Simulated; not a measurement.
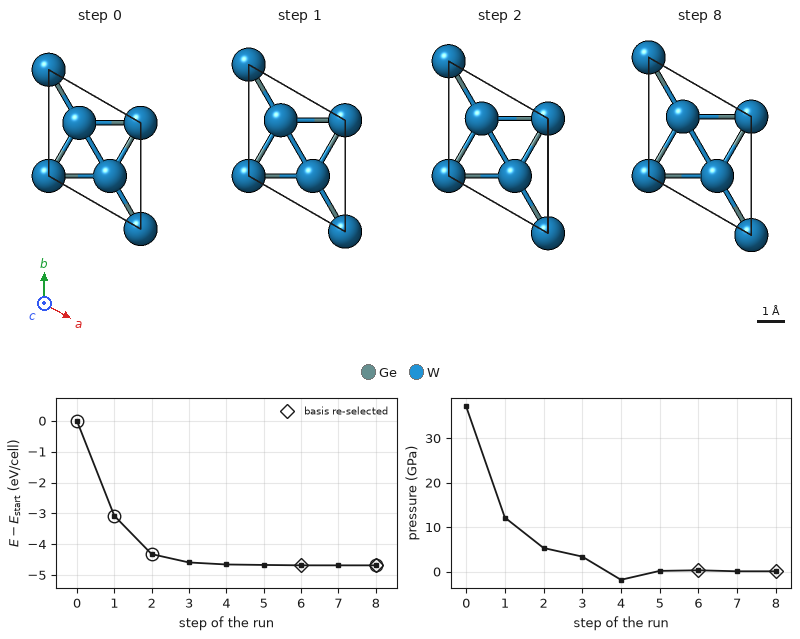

Frames of a relaxation of crystalline GeW₄ (a generated structure, set up in P6/mmm) (coarse preliminary run), marked on the history of the run. A ball-and-stick model of the cell of the calculation, seen along the c axis.

These are results of DFT PBE, scalar-relativistic, plane waves, PAW, not measurements.

The input:
```yaml
crystal:
  lattice:
    - [3.99160805, 0.0, 0.0]
    - [-1.99580403, 3.45683398, 0.0]
    - [0.0, 0.0, 7.89807522]
  atoms:
    - { symbol: Ge, position: [0.0, 0.0, 0.5] }
    - { symbol: W, position: [0.33333333, 0.66666667, 0.5] }
    - { symbol: W, position: [0.66666667, 0.33333333, 0.5] }
    - { symbol: W, position: [0.0, 0.0, 0.13614296] }
    - { symbol: W, position: [0.0, 0.0, 0.86385704] }
basis:
  ecutwfc: 420
kpoints:
  mp_grid: { grid: [6, 6, 2] }
hamiltonian:
  xc: pbe
scf:
  occupations: { method: gaussian, width: 0.1 }
  lower_state_search: "off"
output:
  forces: true
  stress: true
  eigenvalues: true
relax:
  adjacent_minimum: "off"
  f_tol: 0.04
  max_steps: 70
  cell: { stress_tol: 0.4 }
```

Command:
```bash
dft run input.yaml --threads 1 --pin off --max-ram 2560MiB --backend cpu --events-out ev --progress --plain --runs-dir out
```

Question: Describe the path.

Answer: After 6 accepted moves (8 points after the start) the energy has fallen by 4.686 eV per cell of the calculation. Largest force component: 3.7 eV/Å at the start, 0.03 eV/Å at the end. Pressure: 37.17 GPa at the start and 0.09 GPa at the end. The SCF was repeated twice at an unchanged geometry on a basis and grid sized afresh for the cell, which shifted the energy by 12.3 meV per cell of the calculation at most. The largest moves relative to the cell, 0.12 Å, are those of W4 and W5. W4 goes along +c. Ge stays in place. Cell: a = b 3.992 → 4.456 Å (+11.6 %), c 7.898 → 7.149 Å (−9.5 %). Volume +12.8 %. Among the contacts that change: Ge1–W4 2.874 → 2.480 Å, Ge1–W2 2.305 → 2.572 Å, W2–W3 2.305 → 2.572 Å, W4–W5 2.151 → 2.190 Å. The space group stays P6/mmm (No. 191). Energy changes below include the shifts from bases selected anew. From step 0 to 1: W atoms move most (0.07 Å), volume +8.4 %, energy −3.078 eV per cell of the calculation. From step 1 to 2: W atoms move most (0.05 Å), volume +0.9 %, energy −1.243 eV per cell of the calculation. From step 2 to 8: volume +3.1 %, energy −0.365 eV per cell of the calculation.

```
step  E − E(0), meV/atom  largest force component, eV/Å  pressure, GPa  volume, Å³/atom                      note
   0                0.00                         3.7214          37.17           21.796                          
   1             -615.53                         0.6461          12.18           23.638                          
   2             -864.21                         0.3087           5.34           23.839                          
   3             -918.40                         0.7673           3.40           23.730                          
   4             -931.51                         0.3757          -1.82           24.849                          
   5             -934.56                         0.0354           0.18           24.518                          
   6             -937.03                         0.0394           0.32           24.518  same geometry, new basis
   7             -937.17                         0.0300           0.09           24.581                          
   8             -937.19                         0.0297           0.09           24.581  same geometry, new basis
```

Limits of the set-up: the k-point mesh may be coarse for a cell with partly filled bands.

Time and hardware: the PBE cell relaxation behind this (5 atoms in its input) took 43 s of wall time on one thread of Arm Neoverse V1, with a peak memory of 0.4 GiB. The host was shared, and the program was a development build.
